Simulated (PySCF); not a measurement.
Excited-state calculation, with input and output: C4H13NOSi

C4H13NOSi, computed with TDA B97-2/def2-SVPD, vertical, gas phase, core orbitals frozen in the response (PySCF 2.14.0).

The geometry comes from this level: GFN2-xTB. It belongs to a series of runs on one base structure; here: B97-2/def2-SVPD; 6 states, TDA; grid level 3.

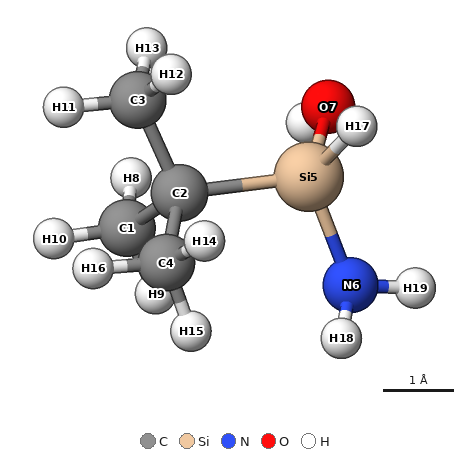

**Figure 1.** The structure (ball-and-stick view, seen at a tilt; atoms are numbered from 1 in the order of the input).

**Summary**

| quantity | value |
| --- | --- |
| outcome | converged |
| total energy | −579.433692 hartree |
| HOMO | −7.07 eV |
| LUMO | 0.36 eV |
| dipole moment | 1.56 D |
| mean polarisability | 85.72 a.u. |
| lowest singlet excitation | 6.49 eV |
| hardware | 1 CPU thread, shared host |
| wall time | 80 s |
| peak memory | 1 GiB |

**Remarks**

Settings noted for this run: B97-2/def2-SVPD; 6 states, TDA; grid level 3.

**Input**
```
{"job": {"kind": "uv", "xc": "B97-2", "basis": "def2-SVPD", "nstates": 6, "ntriplets": 5, "tda": true, "grid": 3}, "charge": 0, "multiplicity": 1}
C     -0.630753    -0.265586    -1.580520
C     -0.521188     0.034791    -0.083815
C     -1.423568     1.225306     0.242985
C     -1.022608    -1.181346     0.695043
Si     1.286610     0.450177     0.395916
N      2.223008    -0.955499     0.025239
O      1.913453     1.696775    -0.443464
H     -0.340814     0.601970    -2.170643
H      0.011780    -1.099256    -1.855391
H     -1.657190    -0.523059    -1.843661
H     -2.453372     1.019757    -0.050808
H     -1.411301     1.438118     1.309747
H     -1.089891     2.117442    -0.282483
H     -0.934564    -1.016123     1.766860
H     -0.448980    -2.068733     0.436972
H     -2.070075    -1.378194     0.465870
H      1.372492     0.993497     1.750880
H      1.945815    -1.837908     0.421164
H      3.225471    -0.866167     0.076961
H      2.020527     1.624716    -1.388374
```

The first line tells a small driver script what to run in PySCF; the rest is the geometry in Å.

Run as:
```bash
OMP_NUM_THREADS=1 python <driver script> task.json out
```

**Log**
```
coarse grid: 16176 points
cycle   1  E = -579.2092247052  dE =  5.249e-01  |g| = 8.450e-01  |ddm| = 9.401e+00
cycle   2  E = -579.0361649231  dE =  1.731e-01  |g| = 1.249e+00  |ddm| = 3.335e+00
cycle   3  E = -579.3595349841  dE = -3.234e-01  |g| = 1.106e-01  |ddm| = 1.780e+00
cycle   4  E = -579.3617045233  dE = -2.170e-03  |g| = 4.777e-02  |ddm| = 2.571e-01
cycle   5  E = -579.3622119440  dE = -5.074e-04  |g| = 1.053e-02  |ddm| = 1.091e-01
cycle   6  E = -579.3622361754  dE = -2.423e-05  |g| = 3.139e-03  |ddm| = 3.323e-02
cycle   7  E = -579.3622383780  dE = -2.203e-06  |g| = 4.957e-04  |ddm| = 8.647e-03
final grid: 231144 points
cycle   8  E = -579.4336880831  dE = -7.478e-05  |g| = 4.389e-03  |ddm| = 3.372e-01
cycle   9  E = -579.4336841012  dE =  3.982e-06  |g| = 6.410e-03  |ddm| = 2.798e-02
cycle  10  E = -579.4336922654  dE = -8.164e-06  |g| = 4.611e-04  |ddm| = 8.690e-03
cycle  11  E = -579.4336922970  dE = -3.153e-08  |g| = 2.697e-04  |ddm| = 1.559e-03
cycle  12  E = -579.4336923136  dE = -1.666e-08  |g| = 5.353e-05  |ddm| = 7.985e-04
cycle  13  E = -579.4336923142  dE = -5.914e-10  |g| = 1.775e-05  |ddm| = 1.530e-04
```

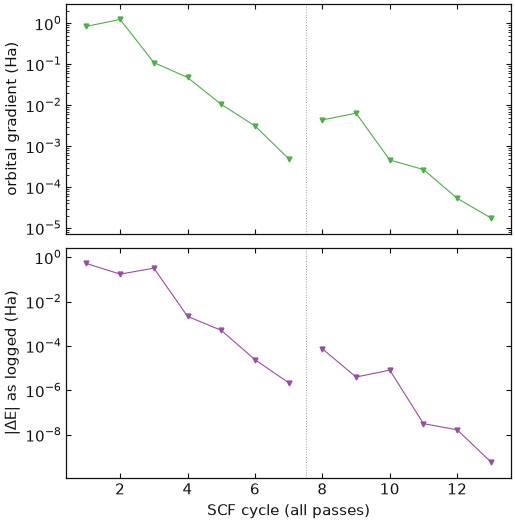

**Figure 2.** Convergence of the self-consistent field: orbital gradient and size of the energy change against the SCF cycle. The dotted line marks the change from a coarse to the final integration grid. The first 7 cycles use a coarse grid, the final grid takes over at cycle 8, and the field converges after 13 cycles in all.

```
converged SCF energy = -579.4336923142

Static polarisability (au): isotropic 85.720, principal 82.190 84.303 90.666

Singlet excitations
state   eV       nm        f      main configurations
  1   6.4916    191.0   0.01679   H->L 0.93
  2   6.8863    180.0   0.01130   H->L+1 0.75, H-1->L 0.18
  3   7.0735    175.3   0.01307   H-1->L 0.72, H->L+1 0.21
  4   7.3903    167.8   0.02346   H->L+2 0.86
  5   7.4897    165.5   0.01194   H-1->L+1 0.91
  6   7.8997    156.9   0.02853   H->L+3 0.50, H-1->L+2 0.41

Triplet excitations (Tamm-Dancoff, eV): 6.3792 6.6977 6.9840 7.2528 7.3808
```

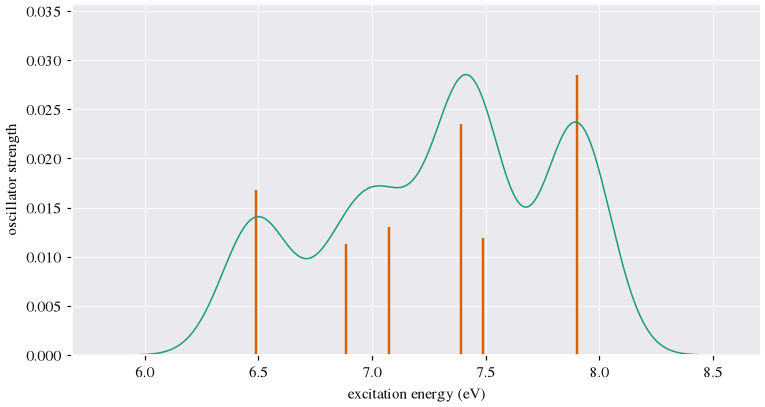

**Figure 3.** Computed excitations as sticks (degenerate states added up, dark ones marked on the axis), with a Gaussian envelope of 0.35 eV full width at half maximum, scaled to the tallest. Of the 6 states the lowest lies at 6.49 eV (f = 0.017); the strongest line is at 7.90 eV, or 157 nm (f = 0.029).

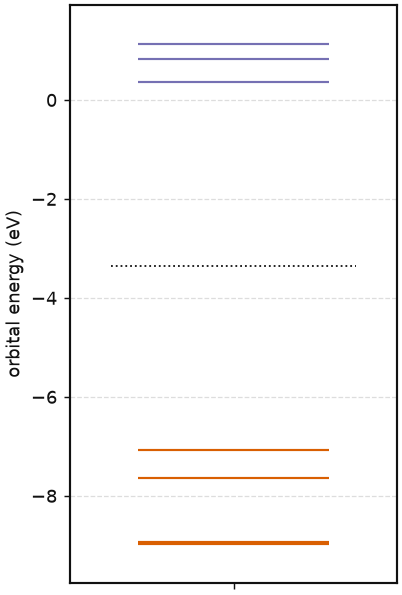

**Figure 4.** Orbital energies near the frontier; the dotted line parts filled from empty levels, and levels within 0.02 eV of each other stand side by side. Highest filled −7.07 eV, lowest empty 0.36 eV, 7.43 eV apart.

Hardware: one thread of Arm Neoverse N1. The machine was shared with other jobs.
